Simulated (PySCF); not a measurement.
## NMR shielding calculation of C7H7FS2Si

- system: C7H7FS2Si
- method: GIAO PBE0/6-31G* NMR shielding, non-relativistic, gas phase (PySCF 2.14.0)

The geometry comes from this level: GFN2-xTB. Figures and captions count atoms from 1; the log counts them from 0 in places.

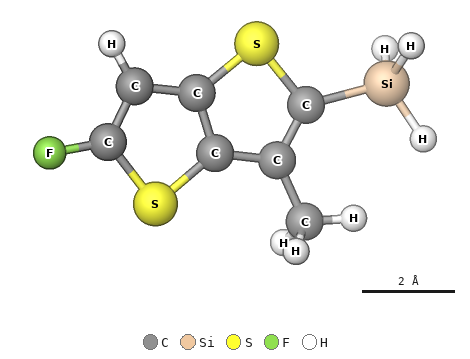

*The structure (ball-and-stick view, seen at a tilt).*

**Results in brief**

| quantity | value |
| --- | --- |
| outcome | converged |
| total energy | −1455.779375 hartree |
| HOMO | −6.10 eV |
| LUMO | −0.81 eV |
| dipole moment | 0.98 D |
| isotropic shielding, C | 29.5 to 179.9 ppm |
| isotropic shielding, Si | 470.6 ppm |
| isotropic shielding, S | 355.0 to 417.2 ppm |
| isotropic shielding, F | 303.4 ppm |
| isotropic shielding, H | 25.9 to 30.2 ppm |
| hardware | 1 CPU thread, shared host |
| wall time | 55 s |
| peak memory | 0.91 GiB |

**The input**
```
{"job": {"xc": "PBE0", "basis": "6-31G*", "kind": "nmr", "pop": false}, "charge": 0, "multiplicity": 1}
C      1.185019    -1.811017     0.185543
C      0.457949    -0.516584     0.052693
C      1.014769     0.721215    -0.118559
Si     2.800021     1.288480    -0.257683
S     -0.200733     1.982792    -0.240746
C     -1.471300     0.834482    -0.058660
C     -2.881306     0.898872    -0.022011
C     -3.391497    -0.345039     0.151491
F     -4.685772    -0.655420     0.231972
S     -2.213593    -1.622122     0.275257
C     -0.954103    -0.443713     0.086217
H      0.848171    -2.332691     1.080662
H      0.965662    -2.447932    -0.671296
H      2.256746    -1.655581     0.243973
H      3.002046     1.831947    -1.601634
H      3.022156     2.326908     0.748717
H      3.695767     0.156385    -0.026551
H     -3.470070     1.791098    -0.116174
```

The first line tells a small driver script what to run in PySCF; the rest is the geometry in Å.

Launch command:
```bash
OMP_NUM_THREADS=1 python <driver script> task.json out
```

**Log**
```
coarse grid: 17904 points
cycle   1  E = -1455.8169222972  dE =  2.117e+00  |g| = 5.631e-01  |ddm| = 4.703e+00
cycle   2  E = -1455.7321331082  dE =  8.479e-02  |g| = 8.324e-01  |ddm| = 1.205e+00
cycle   3  E = -1455.8825720602  dE = -1.504e-01  |g| = 1.325e-01  |ddm| = 8.680e-01
cycle   4  E = -1455.8868968387  dE = -4.325e-03  |g| = 5.227e-02  |ddm| = 2.108e-01
cycle   5  E = -1455.8875391532  dE = -6.423e-04  |g| = 1.567e-02  |ddm| = 7.124e-02
cycle   6  E = -1455.8875941178  dE = -5.496e-05  |g| = 5.741e-03  |ddm| = 2.253e-02
cycle   7  E = -1455.8876026202  dE = -8.502e-06  |g| = 1.699e-03  |ddm| = 8.478e-03
final grid: 163088 points
cycle   8  E = -1455.7793376537  dE = -1.957e-05  |g| = 1.163e-02  |ddm| = 3.684e-02
cycle   9  E = -1455.7792885233  dE =  4.913e-05  |g| = 1.769e-02  |ddm| = 3.422e-02
cycle  10  E = -1455.7793741494  dE = -8.563e-05  |g| = 2.050e-03  |ddm| = 2.312e-02
cycle  11  E = -1455.7793752376  dE = -1.088e-06  |g| = 4.798e-04  |ddm| = 2.885e-03
cycle  12  E = -1455.7793752970  dE = -5.940e-08  |g| = 1.244e-04  |ddm| = 6.767e-04
cycle  13  E = -1455.7793753004  dE = -3.431e-09  |g| = 3.809e-05  |ddm| = 1.472e-04
cycle  14  E = -1455.7793753007  dE = -2.929e-10  |g| = 1.497e-05  |ddm| = 5.349e-05
```

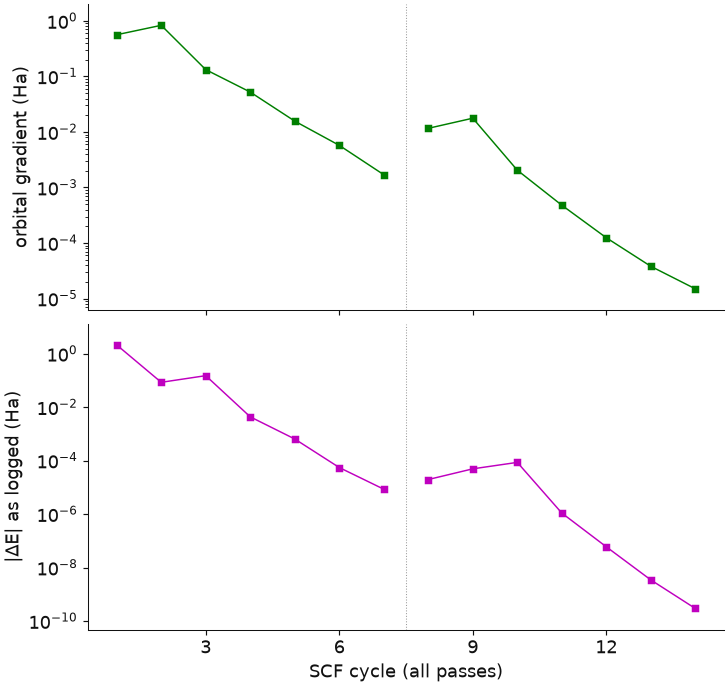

*Convergence of the self-consistent field: orbital gradient and size of the energy change against the SCF cycle. The dotted line marks the change from a coarse to the final integration grid.*

The first 7 cycles use a coarse grid, the final grid takes over at cycle 8, and the field converges after 14 cycles in all.

```
converged SCF energy = -1455.7793753007

GIAO shielding tensors (ppm)
atom      isotropic    diamagn.    paramagn.     s11        s22        s33       span
  0 C      179.941     253.294     -73.353    169.142    173.868    196.813     27.671
  1 C       64.981     251.164    -186.182     -5.492     45.676    154.761    160.253
  2 C       76.514     264.161    -187.647     17.093     66.664    145.785    128.692
  3 Si     470.631     884.440    -413.810    456.267    460.575    495.050     38.782
  4 S      355.011    1062.729    -707.717    214.476    419.353    431.206    216.730
  5 C       58.554     266.597    -208.044      2.775     38.358    134.527    131.752
  6 C       98.854     260.640    -161.785     40.462     91.971    164.130    123.668
  7 C       29.531     265.134    -235.603    -25.894     49.132     65.355     91.249
  8 F      303.397     464.150    -160.753    240.772    294.101    375.319    134.547
  9 S      417.247    1061.058    -643.811    301.581    473.317    476.843    175.262
 10 C       71.203     264.922    -193.719     20.733     71.143    121.733    101.001
 11 H       30.153      31.061      -0.907     24.597     30.032     35.832     11.235
 12 H       30.137      30.932      -0.795     25.308     28.903     36.201     10.893
 13 H       29.838      32.127      -2.289     23.035     31.166     35.313     12.278
 14 H       27.636      29.755      -2.119     23.801     25.785     33.323      9.522
 15 H       27.645      29.763      -2.118     23.564     26.176     33.194      9.630
 16 H       27.463      30.439      -2.976     23.023     27.589     31.776      8.753
 17 H       25.881      28.836      -2.954     21.230     27.305     29.109      7.878
```

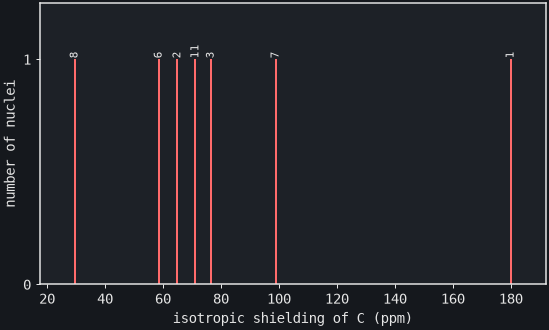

*Isotropic shieldings of the carbon nuclei in this fixed geometry, labelled by atom number; shielding grows to the right, so chemical shift grows to the left.*

The least shielded is C8 (29.5 ppm), the most shielded C1 (179.9 ppm).

Hardware: one thread of Arm Neoverse N1. The machine was shared with other jobs.
